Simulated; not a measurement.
# The band structure of 1T-CaBr₂ monolayer

1T-CaBr₂ monolayer; a = 4.212 Å in the plane. The plot shows bands taken from a PBE calculation by the program (a plane-wave cutoff of 420 eV and 12 × 12 × 1 k-points). Zero is the top of the valence band.

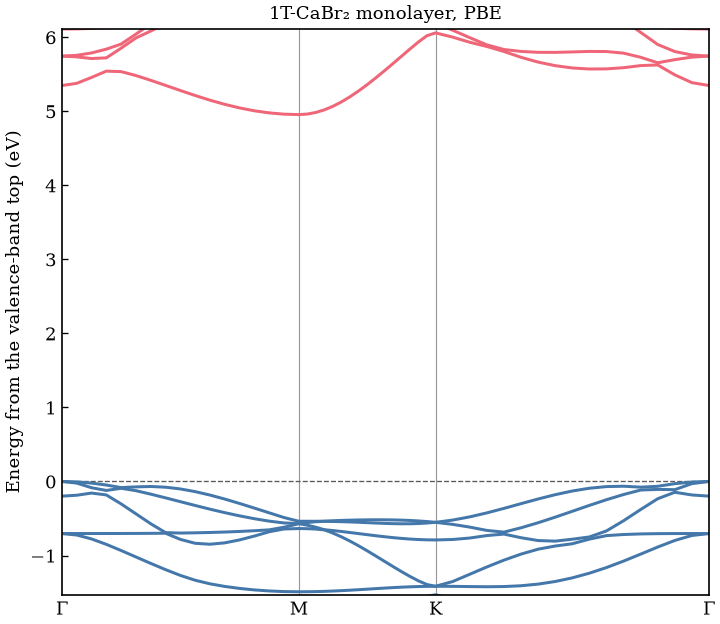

Along this path the valence-band top lies at Γ and the conduction-band bottom at M. The gap between them is 4.96 eV and indirect; the smallest vertical gap is 5.33 eV, between M and Γ (about 31 % of the way from M). Gaps from PBE tend to fall short of measured ones, often by a third or more. The run leaves out spin–orbit coupling, which splits some of these bands by up to a few tenths of an eV.

| point | highest filled (eV) | lowest empty (eV) | difference (eV) |
| --- | --- | --- | --- |
| Γ | 0.00 | 5.35 | 5.35 |
| M | −0.54 | 4.96 | 5.49 |
| K | −0.55 | 6.06 | 6.61 |

Run time: 5.2 s on 2 threads of Intel Xeon 6975P-C (Granite Rapids), shared host (SCF, bands and DOS, PBE-D3(BJ), CaBr2, 3 atoms, k-mesh 12×12×1, cutoff 420 eV).
